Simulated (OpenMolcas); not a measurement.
# CHBrCl2 (bromodichloromethane), step by step

We compute the energy (HF/ANO-RCC-MB), then a single-point energy (CASSCF(10,9)/ANO-RCC-VDZ), then the energy (CASPT2(10,9)/ANO-RCC-VDZ) of CHBrCl2 (bromodichloromethane). 

The results are computed with OpenMolcas 26.06.

**1. The molecule**

CHBrCl2 has 5 atoms, charge 0, and is taken as a singlet. As SMILES, `ClC(Cl)Br`. The shape is that of a GFN2-xTB optimisation.

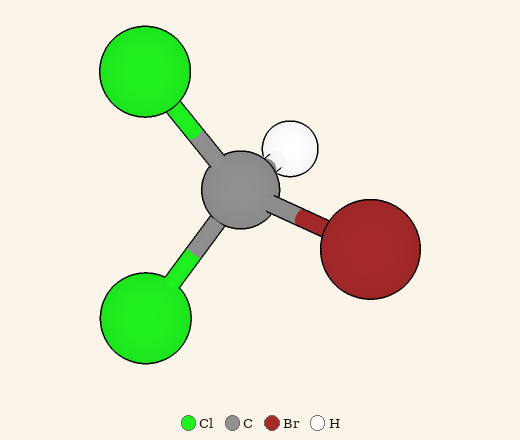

Viewed from a chosen angle; chlorine green, carbon grey, bromine red, hydrogen white.

**2. A single-point energy at HF/ANO-RCC-MB (DKH2) (run 1)**

struct.xyz

```xyz
5

Cl    -0.551900     0.143290     1.658240
C      0.087750     0.099920     0.007850
Cl     1.215100    -1.250720    -0.185340
Br    -1.363710    -0.025780    -1.286290
H      0.612750     1.033290    -0.194460
```

step1.inp

```
* CHBrCl2 Hartree-Fock
&GATEWAY
Coord
struct.xyz
Basis
ANO-RCC-MB
Group
NoSym
&SEWARD
&SCF
PrOrbitals
0
```

Launch:

```console
$ export MOLCAS_MEM=1860
$ pymolcas step1.inp > step1.log
```

What it wrote, shortened:

```text
--- Start Module: gateway ---
[...]
--- Stop Module: gateway /rc=_RC_ALL_IS_WELL_ ---
--- Start Module: seward ---
[...]
      Basis functions           42
--- Stop Module: seward /rc=_RC_ALL_IS_WELL_ ---
[...]
--- Start Module: scf ---
[...]
       Convergence after   9 Iterations
[...]
::    Total SCF energy                              -3564.4552846940
[...]
      Total spin, S                                     0.0000000000
[...]
      Total electronic charge=   76.000000
      Total            charge=   -0.000000
[...]
      Dipole Moment (debye):
      Origin of the operator (angstrom)=   -0.5113   -0.2380   -0.3096
                   X=  4.7078E-01               Y=  1.3113E+00               Z= -5.4362E-01           Total=  1.4956E+00
      Quadrupole Moment (debye*angstrom):
[...]
--- Stop Module: scf /rc=_RC_ALL_IS_WELL_ ---
[...]
```

Wall time 5.1 s (1 thread of Arm Neoverse V1, shared host); peak memory 0.41 GiB.

**3. A single-point energy at CASSCF(10,9)/ANO-RCC-VDZ (DKH2, RICD fitting) (run 2)**

struct.xyz is that of step 2.

step2.input

```
* CHBrCl2 CASSCF
>>> EXPORT MOLCAS_PRINT=2

&GATEWAY
  COORD=struct.xyz
  BASIS=ANO-RCC-MB
  GROUP=NoSym

&SEWARD

&RASSCF
  FILEORB=$CurrDir/step1.ScfOrb
  SPIN=1
  NACTEL=10 0 0
  INACTIVE=33
  RAS2=9
  ORBLISTING=Nothing
>>> COPY $Project.RunFile RUNFIL1
>>> COPY $Project.RasOrb INPORB

&GATEWAY
  COORD=struct.xyz
  BASIS=ANO-RCC-VDZ
  GROUP=NoSym
  RICD

&SEWARD
>>> COPY $Project.RunFile RUNFIL2

&EXPBAS

&RASSCF
  FILEORB=$Project.ExpOrb
  SPIN=1
  NACTEL=10 0 0
  INACTIVE=33
  RAS2=9
  ORBLISTING=Nothing
```

Launch:

```console
$ export MOLCAS_MEM=1860
$ pymolcas step2.input > step2.log
```

What it wrote, shortened:

```text
--- Start Module: gateway ---
[...]
--- Stop Module: gateway /rc=_RC_ALL_IS_WELL_ ---
[...]
      Basis functions           42
[...]
      Number of active orbitals                  9
[...]
      Spin quantum number                      0.0
[...]
      Active orbitals                            9
[...]
      Number of CSFs                          5292
[...]
      Number of root(s) required                 1
[...]
      Convergence after 33 iterations
[...]
      printout of CI-coefficients larger than  0.05 for root  1
      energy=   -3564.553235
      conf/sym  111111111     Coeff  Weight
             1  222220000   0.96312 0.92759
           216  222020002  -0.06530 0.00426
           376  220222000  -0.12698 0.01612
           540  202220020  -0.08151 0.00664
           584  ud2220ud0   0.09123 0.00832
           629  022220200  -0.06600 0.00436
      Natural orbitals and occupation numbers for root  1
      sym 1:   1.963644   1.960634   1.949802   1.978811   1.997464   0.051096   0.039370   0.036891   0.022289
      ************************************************************************************************************************
      *                                                    Final results                                                     *
[...]
::    RASSCF root number  1 Total energy:  -3564.55323539
[...]
      Basis functions           59
[...]
--- Start Module: expbas ---
[...]
--- Stop Module: expbas /rc=_RC_ALL_IS_WELL_ ---
--- Start Module: rasscf ---
[...]
      Convergence after 15 iterations
[...]
      Natural orbitals and occupation numbers for root  1
      sym 1:   1.964246   1.963094   1.955902   1.977469   1.998455   0.045657   0.037121   0.034709   0.023347
      ************************************************************************************************************************
      *                                                    Final results                                                     *
[...]
::    RASSCF root number  1 Total energy:  -3564.63676381
[...]
      Total electronic charge=   76.000000
      Total            charge=   -0.000000
[...]
      Dipole Moment (debye):
      Origin of the operator (angstrom)=   -0.5113   -0.2380   -0.3096
                   X=  5.3799E-01               Y=  1.2259E+00               Z= -4.6066E-01           Total=  1.4158E+00
      Quadrupole Moment (debye*angstrom):
[...]
--- Stop Module: rasscf /rc=_RC_ALL_IS_WELL_ ---
[...]
```

Run time: 16 s. Hardware: 1 thread of Arm Neoverse V1, shared host; peak memory 0.41 GiB.

**4. A single-point energy at CASPT2(10,9)/ANO-RCC-VDZ (DKH2, RICD fitting, ipea shift 0.25 Eh, pt2 variant SS) (run 3)**

struct.xyz is that of step 3.

step3.input

```
* CHBrCl2 CASPT2

&GATEWAY
  Coord
  struct.xyz
  Basis
  ANO-RCC-VDZ
  Group
  NoSym
  RICD

&SEWARD

&RASSCF
  FileOrb
  $CurrDir/step2.RasOrb
  Spin
  1
  Nactel
  10 0 0
  Inactive
  33
  Ras2
  9
  OrbListing
  Nothing

&CASPT2
  Imaginary
  0.2
```

Launch:

```console
$ export MOLCAS_MEM=1860
$ pymolcas step3.input > step3.log
```

What it wrote, shortened:

```text
--- Start Module: gateway ---
[...]
--- Stop Module: gateway /rc=_RC_ALL_IS_WELL_ ---
[...]
      Basis functions           59
[...]
--- Start Module: rasscf ---
[...]
      Number of active orbitals                  9
[...]
      Spin quantum number                      0.0
[...]
      Active orbitals                            9
[...]
      Number of CSFs                          5292
[...]
      Number of root(s) required                 1
[...]
      Convergence after  5 iterations
[...]
      printout of CI-coefficients larger than  0.05 for root  1
      energy=   -3564.636764
      conf/sym  111111111     Coeff  Weight
             1  222220000   0.96533 0.93186
           216  222020002  -0.06876 0.00473
           376  220222000  -0.11057 0.01223
           540  202220020  -0.07710 0.00594
           584  ud2220ud0   0.08565 0.00734
           629  022220200  -0.06185 0.00382
      Natural orbitals and occupation numbers for root  1
      sym 1:   1.964247   1.963095   1.955905   1.977469   1.998456   0.045654   0.037119   0.034708   0.023346
      ************************************************************************************************************************
      *                                                    Final results                                                     *
[...]
::    RASSCF root number  1 Total energy:  -3564.63676381
[...]
      Total electronic charge=   76.000000
      Total            charge=   -0.000000
[...]
      Dipole Moment (debye):
      Origin of the operator (angstrom)=   -0.5113   -0.2380   -0.3096
                   X=  5.3797E-01               Y=  1.2259E+00               Z= -4.6069E-01           Total=  1.4158E+00
      Quadrupole Moment (debye*angstrom):
[...]
--- Stop Module: rasscf /rc=_RC_ALL_IS_WELL_ ---
[...]
--- Start Module: caspt2 ---
[...]
      E2 (Variational):          -0.1183334326
      Total energy:           -3564.7550972426
[...]
      Reference weight:           0.94910
[...]
::    CASPT2 Root  1     Total energy:  -3564.75509724
[...]
--- Stop Module: caspt2 /rc=_RC_ALL_IS_WELL_ ---
[...]
```

Run time: 9.6 s. Hardware: 1 thread of Arm Neoverse V1, shared host; peak memory 0.24 GiB.

**5. Results**

| quantity | value |
| --- | --- |
| run 1, HF/ANO-RCC-MB: total energy | -3564.45528 Eh |
| run 1, HF/ANO-RCC-MB: dipole moment | 1.50 D |
| run 1, HF/ANO-RCC-MB: HOMO energy | -12.27 eV |
| run 1, HF/ANO-RCC-MB: LUMO energy | 2.70 eV |
| run 1, HF/ANO-RCC-MB: HOMO–LUMO gap | 14.98 eV |
| run 2, CASSCF(10,9)/ANO-RCC-VDZ: total energy | -3564.63676 Eh |
| run 2, CASSCF(10,9)/ANO-RCC-VDZ: dipole moment (CASSCF density) | 1.42 D |
| run 3, CASPT2(10,9)/ANO-RCC-VDZ: total energy | -3564.75510 Eh |
| run 3, CASPT2(10,9)/ANO-RCC-VDZ: dipole moment (CASSCF density) | 1.42 D |

In words: Mulliken charges (run 2, CASSCF(10,9)/ANO-RCC-VDZ) run from -0.41 on C2 to +0.17 on H5.
